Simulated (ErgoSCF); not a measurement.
# CHF (SMILES [CH]F), step by step

We compute the energy (singlet CHF, PBE/aug-pcseg-1), then the energy (doublet CF, UPBE/aug-pcseg-1), then the energy (doublet H, UPBE/aug-pcseg-1), then the energy (doublet CF, UPBE/aug-pcseg-1), then the energy (doublet H, UPBE/aug-pcseg-1) of CHF and its partners. 

Program for the calculation: ErgoSCF 3.8.

5 further runs of the same task are left out: 1 that didn't finish, 4 set aside as unsound or not needed.

## (1) Starting point

The species is CHF (3 atoms), meant as a singlet with charge 0. SMILES: `[CH]F`. The coordinates come from a GFN2-xTB relaxation.

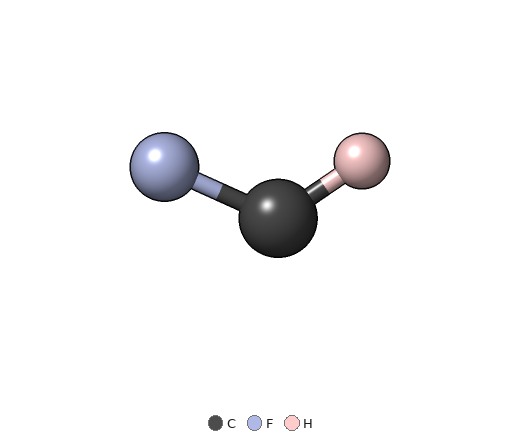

The structure, seen from a chosen angle (carbon dark grey, fluorine light blue, hydrogen pink).

## (2) The energy at PBE/aug-pcseg-1 (run 1)

Input file ergo.in:

```
# CHF, PBE
set_nthreads("env")
molecule_inline Angstrom
C       -0.128130      -0.359190      -0.106370
F        0.969610      -0.011280       0.530170
H       -0.841470       0.370470      -0.423800
EOF
scf.output_mulliken_pop = 1
scf.max_number_of_iterations = 79
XC.type = "LMG"
tmpdir = "."
basis = "aug-pcseg-1"
scf.starting_guess_disturbance = 0.2
charge = 0
scf.convergence_threshold = 1e-06
run "PBE"
```

The basis set aug-pcseg-1 is read from a file made from the Basis Set Exchange's data (not shown).

Run with:

```bash
ergo ergo.in
```

Log (excerpt; [...] marks lines left out):

```text
[...]
INDF Weighted mixed functional:
[...]
INSC Energy   1 =        -50.39522374892
[...]
INDE PURIFICATION CONVERGED after 45 iterations
[...]
INDE PURIFICATION CONVERGED after 38 iterations
[...]
INDE PURIFICATION CONVERGED after 40 iterations
[...]
INDE PURIFICATION CONVERGED after 40 iterations
[...]
INDE E(LUMO) - E(HOMO) <=          0.03549708484 =          0.96592489088 eV
[...]
INSC Energy  24 =       -138.22230718020  ( diff     -0.000000000004889 )
[...]
RESC CONVERGED after  24 iterations.
RESC FINAL ENERGY:       -138.22230718020
[...]
INSC SCF: dipole_moment_x [atomic units] =      -0.14364364
INSC SCF: dipole_moment_y [atomic units] =       0.67758922
INSC SCF: dipole_moment_z [atomic units] =      -0.01050693
[...]
```

Run time: 18 s. Hardware: 1 thread of Intel Xeon at 2.50GHz (Skylake/Cascade Lake), shared host; peak memory 0.27 GiB.

## (3) CF (run 2)

Input file ergo.in:

```
set_nthreads("env")
basis = "aug-pcseg-1"
tmpdir = "."
scf.output_mulliken_pop = 1
scf.convergence_threshold = 1e-06
XC.type = "LMG"
spin_polarization = 1
scf.max_number_of_iterations = 80
charge = 0
molecule_inline Angstrom
C     -0.128130    -0.359190    -0.106370
F      0.969610    -0.011280     0.530170
EOF
run "PBE"
```

The basis set aug-pcseg-1 is read from a file made from the Basis Set Exchange's data (not shown).

Run with:

```bash
ergo ergo.in
```

Log (excerpt; [...] marks lines left out):

```text
[...]
INDF Weighted mixed functional:
[...]
INSC Energy   1 =        -51.79118043421
[...]
INDE PURIFICATION CONVERGED after 96 iterations
[...]
INDE PURIFICATION CONVERGED after 27 iterations
[...]
INDE PURIFICATION CONVERGED after 30 iterations
[...]
INDE E(LUMO) - E(HOMO) <=          0.24301588048 =          6.61279901913 eV
[...]
INSC Energy  27 =       -137.61860505936  ( diff     -0.000000000016001 )
[...]
RESC CONVERGED after  27 iterations.
RESC FINAL ENERGY:       -137.61860505936
RESC FINAL <S2> =          0.75281316416
[...]
INSC SCF: dipole_moment_x [atomic units] =       0.22191261
INSC SCF: dipole_moment_y [atomic units] =       0.07033281
INSC SCF: dipole_moment_z [atomic units] =       0.12867796
[...]
```

Run time: 15 s. Hardware: 1 thread of Intel Xeon at 2.50GHz (Skylake/Cascade Lake), shared host; peak memory 0.27 GiB.

## (4) The H atom (run 3)

Input file ergo.in:

```
# PBE on H
set_nthreads("env")
charge = 0
scf.output_mulliken_pop = 1
tmpdir = "."
XC.type = "LMG"
scf.max_number_of_iterations = 80
scf.convergence_threshold = 1e-06
basis = "aug-pcseg-1"
spin_polarization = 1
molecule_inline Angstrom
H     -0.841470     0.370470    -0.423800
EOF
run "PBE"
```

The basis set aug-pcseg-1 is read from a file made from the Basis Set Exchange's data (not shown).

Run the same way, it converges to -0.49921 Eh (log not shown).

## (5) CF among ghost functions at the same level (run 4)

Input file run.inp:

```
set_nthreads(1)
basis = "aug-pcseg-1"
XC.type = "LMG"
tmpdir = "."
charge = 0
scf.convergence_threshold = 1e-06
scf.max_number_of_iterations = 80
spin_polarization = 1
molecule_inline Angstrom
C       -0.128130      -0.359190      -0.106370
F        0.969610      -0.011280       0.530170
EOF
ghost_inline Angstrom
H       -0.841470       0.370470      -0.423800
EOF
ghost_basis = "aug-pcseg-1"
run "PBE"
```

The basis set aug-pcseg-1 is read from a file made from the Basis Set Exchange's data (not shown).

Run with:

```bash
ergo run.inp
```

Log (excerpt; [...] marks lines left out):

```text
[...]
INDF Weighted mixed functional:
[...]
INSC Energy   1 =        -45.14836779660
[...]
INDE PURIFICATION CONVERGED after 54 iterations
[...]
INDE PURIFICATION CONVERGED after 28 iterations
[...]
INDE PURIFICATION CONVERGED after 32 iterations
[...]
INDE E(LUMO) - E(HOMO) <=          0.25159100550 =          6.84614005938 eV
[...]
INSC Energy  22 =       -137.61921918239  ( diff     -0.000000000041211 )
[...]
RESC CONVERGED after  22 iterations.
RESC FINAL ENERGY:       -137.61921918239
RESC FINAL <S2> =          0.75285914331
[...]
INSC SCF: dipole_moment_x [atomic units] =       0.22278113
INSC SCF: dipole_moment_y [atomic units] =       0.07089136
INSC SCF: dipole_moment_z [atomic units] =       0.12921043
```

Standard output:

```text
Inline main molecule with 2 atoms.
Inline ghost molecule with 1 atoms.
Releasing old simple primitive list
```

Run time: 19 s. Hardware: 1 thread of Intel Xeon at 2.50GHz (Skylake/Cascade Lake), shared host; peak memory 0.27 GiB.

## (6) H among ghost functions, same level (run 5)

Input file ergo.in:

```
set_nthreads("env")
XC.type = "LMG"
scf.max_number_of_iterations = 80
tmpdir = "."
basis = "aug-pcseg-1"
spin_polarization = 1
scf.convergence_threshold = 1e-06
molecule_inline Angstrom
H     -0.841470     0.370470    -0.423800
EOF
ghost_inline Angstrom
C       -0.128130      -0.359190      -0.106370
F        0.969610      -0.011280       0.530170
EOF
ghost_basis = "aug-pcseg-1"
run "PBE"
```

The basis set aug-pcseg-1 is read from a file made from the Basis Set Exchange's data (not shown).

Run with:

```bash
ergo < ergo.in
```

Log (excerpt; [...] marks lines left out):

```text
[...]
INDF Weighted mixed functional:
[...]
INSC Energy   1 =          1.96609095546
[...]
INDE PURIFICATION CONVERGED after 14 iterations
[...]
INDE PURIFICATION CONVERGED after 16 iterations
[...]
INDE PURIFICATION CONVERGED after 17 iterations
[...]
INDE E(LUMO) - E(HOMO) <=          0.32661807375 =          8.88773060233 eV
[...]
INSC Energy   9 =         -0.49927495128  ( diff     -0.000000000000769 )
[...]
RESC CONVERGED after   9 iterations.
RESC FINAL ENERGY:         -0.49927495128
RESC FINAL <S2> =          0.75000000000
[...]
INSC SCF: dipole_moment_x [atomic units] =      -0.00107833
INSC SCF: dipole_moment_y [atomic units] =       0.00144394
INSC SCF: dipole_moment_z [atomic units] =      -0.00043696
```

Standard output:

```text
Inline main molecule with 1 atoms.
Inline ghost molecule with 2 atoms.
Releasing old simple primitive list
```

Run time: 6 s. Hardware: 1 thread of Intel Xeon at 2.50GHz (Skylake/Cascade Lake), shared host; peak memory 0.27 GiB.

## (7) Results

```
                                                                                                           quantity          value
                                                                                             molecule: total energy  -138.22231 Eh
                                                                                            molecule: dipole moment         1.76 D
                                                                                                   CF: total energy  -137.61861 Eh
                                                                                                  CF: dipole moment         0.68 D
                                                                                                           CF: ⟨S²⟩          0.753
                                                                                               H atom: total energy    -0.49921 Eh
                                                                                              H atom: dipole moment         0.00 D
                                                                                                       H atom: ⟨S²⟩          0.750
                                                                             CF among ghost functions: total energy  -137.61922 Eh
                                                                            CF among ghost functions: dipole moment         0.68 D
                                                                                     CF among ghost functions: ⟨S²⟩          0.753
                                                                              H among ghost functions: total energy    -0.49927 Eh
                                                                             H among ghost functions: dipole moment         0.00 D
                                                                                      H among ghost functions: ⟨S²⟩          0.750
              interaction energy of the rigid parts CF and H (parts in their own basis; closest atoms 1.07 Å apart)      -2.843 eV
interaction energy of the rigid parts CF and H (parts in the whole basis, counterpoise; closest atoms 1.07 Å apart)      -2.825 eV
```

In words: The interaction energy of the rigid parts CF and H (parts in their own basis; closest atoms 1.07 Å apart) is −2.84 eV (−274 kJ/mol): the parts attract. Without counterpoise this holds the superposition error of the basis. The interaction energy of the rigid parts CF and H (parts in the whole basis, counterpoise; closest atoms 1.07 Å apart) is −2.82 eV (−273 kJ/mol): the parts attract. The basis-set superposition error is 1.8 kJ/mol.
